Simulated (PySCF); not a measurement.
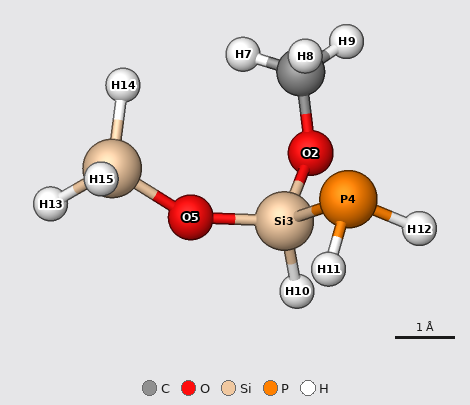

Figure 1. The structure (ball-and-stick view, seen at a tilt; atoms are numbered from 1 in the order of the input). Bond lengths as drawn: C–H 1.09 Å, C–O 1.40 Å, H–P 1.38 to 1.39 Å, H–Si 1.45 to 1.47 Å, O–Si 1.62 Å and P–Si 2.24 Å.

**Run report: CH₉O₂PSi₂, NMR shielding calculation**

- system: CH₉O₂PSi₂
- method: GIAO PBE0/pcSseg-1 NMR shielding, non-relativistic, gas phase (PySCF 2.14.0)

The geometry comes from this level: GFN2-xTB, NEB image 6 of 0 to 8. It belongs to a series of runs on one base structure; here: NEB image 6 of 0 to 8. Figures and captions count atoms from 1; the log counts them from 0 in places.

### Input file
```
{"job": {"kind": "nmr", "xc": "PBE0", "basis": "pcSseg-1", "pop": false}, "charge": 0, "multiplicity": 1}
C      1.612100     1.292900     0.365300
O      1.452900     0.422800    -0.720200
Si     0.336500    -0.748000    -0.836600
P      0.660400    -2.152800     0.878000
O     -1.170000    -0.157900    -0.708200
Si    -2.268200     0.778000     0.033700
H      0.973000     2.168400     0.226200
H      1.346000     0.806400     1.308300
H      2.655900     1.605000     0.401900
H      0.503600    -1.162000    -2.215400
H     -0.203300    -3.143400     0.449300
H      1.763700    -2.768600     0.310200
H     -3.041500     1.355700    -1.060500
H     -1.589800     1.818200     0.811600
H     -3.035700    -0.106800     0.907100
```

The first line tells a small driver script what to run in PySCF; the rest is the geometry in Å.

Hardware: 1 CPU thread, shared host.

Run as:
```bash
OMP_NUM_THREADS=1 python <driver script> task.json out
```

### The program's output
```
coarse grid: 13712 points
cycle   1  E = -1113.5542100861  dE =  6.065e-01  |g| = 9.471e-01  |ddm| = 3.462e+00
cycle   2  E = -1113.2941168974  dE =  2.601e-01  |g| = 1.507e+00  |ddm| = 2.027e+00
cycle   3  E = -1113.7090327082  dE = -4.149e-01  |g| = 8.406e-02  |ddm| = 1.452e+00
cycle   4  E = -1113.7102545209  dE = -1.222e-03  |g| = 4.360e-02  |ddm| = 1.379e-01
cycle   5  E = -1113.7106380440  dE = -3.835e-04  |g| = 1.406e-02  |ddm| = 5.181e-02
cycle   6  E = -1113.7106691931  dE = -3.115e-05  |g| = 3.999e-03  |ddm| = 1.248e-02
cycle   7  E = -1113.7106722005  dE = -3.007e-06  |g| = 5.129e-04  |ddm| = 4.331e-03
final grid: 117752 points
cycle   8  E = -1113.7647715820  dE = -1.576e-05  |g| = 1.054e-02  |ddm| = 2.245e-02
cycle   9  E = -1113.7647515023  dE =  2.008e-05  |g| = 1.513e-02  |ddm| = 1.561e-02
cycle  10  E = -1113.7647904318  dE = -3.893e-05  |g| = 1.046e-03  |ddm| = 9.971e-03
cycle  11  E = -1113.7647906794  dE = -2.476e-07  |g| = 1.088e-04  |ddm| = 1.079e-03
cycle  12  E = -1113.7647906819  dE = -2.521e-09  |g| = 3.452e-05  |ddm| = 1.101e-04
cycle  13  E = -1113.7647906821  dE = -1.971e-10  |g| = 1.498e-05  |ddm| = 4.129e-05
```

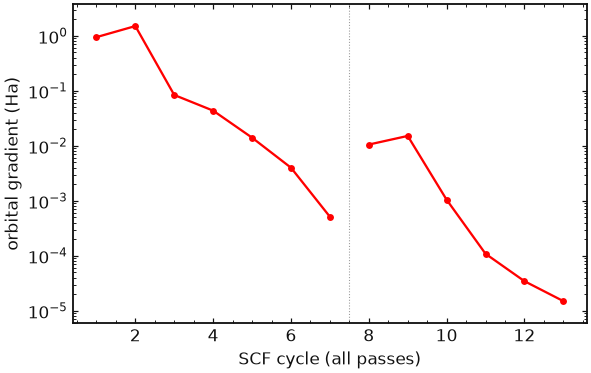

Figure 2. Convergence of the self-consistent field: orbital gradient against the SCF cycle. The dotted line marks the change from a coarse to the final integration grid. The first 7 cycles use a coarse grid, the final grid takes over at cycle 8, and the field converges after 13 cycles in all.

```
converged SCF energy = -1113.7647906821

GIAO shielding tensors (ppm)
atom      isotropic    diamagn.    paramagn.     s11        s22        s33       span
  0 C      133.547     246.324    -112.777    106.197    114.293    180.151     73.954
  1 O      283.526     397.448    -113.923    184.525    316.513    349.539    165.014
  2 Si     366.401     881.284    -514.882    340.216    369.233    389.755     49.539
  3 P      615.381     969.279    -353.898    541.643    625.108    679.392    137.749
  4 O      276.696     402.282    -125.586    202.732    295.134    332.222    129.490
  5 Si     389.132     880.346    -491.214    351.796    355.782    459.817    108.021
  6 H       27.690      30.913      -3.223     23.392     25.964     33.713     10.321
  7 H       27.671      31.631      -3.960     23.532     27.081     32.399      8.866
  8 H       27.813      28.627      -0.814     23.615     25.468     34.355     10.740
  9 H       26.454      29.980      -3.525     22.972     23.566     32.825      9.852
 10 H       30.762      30.607       0.156     25.366     28.051     38.870     13.504
 11 H       30.829      30.170       0.660     25.322     27.605     39.562     14.240
 12 H       26.510      29.013      -2.503     22.891     24.558     32.081      9.190
 13 H       26.363      30.958      -4.595     22.489     26.179     30.422      7.933
 14 H       26.499      29.702      -3.203     22.834     25.153     31.511      8.677
```

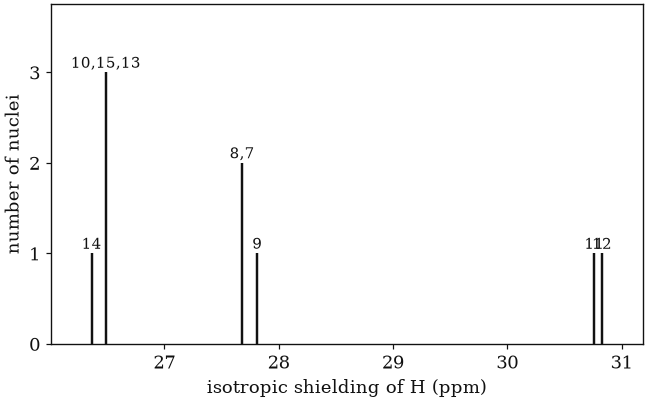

Figure 3. Isotropic shieldings of the hydrogen nuclei in this fixed geometry, labelled by atom number; shielding grows to the right, so chemical shift grows to the left. The least shielded is H14 (26.4 ppm), the most shielded H12 (30.8 ppm).

### Results in brief

| quantity | value |
| --- | --- |
| outcome | converged |
| total energy | −1113.764791 hartree |
| HOMO | −7.33 eV |
| LUMO | 0.10 eV |
| dipole moment | 0.87 D |
| isotropic shielding, C | 133.5 ppm |
| isotropic shielding, O | 276.7 to 283.5 ppm |
| isotropic shielding, Si | 366.4 to 389.1 ppm |
| isotropic shielding, P | 615.4 ppm |
| isotropic shielding, H | 26.4 to 30.8 ppm |
| wall time | 47 s |
| peak memory | 0.78 GiB |

Hardware used: one thread of AMD EPYC. The machine was shared with other jobs.
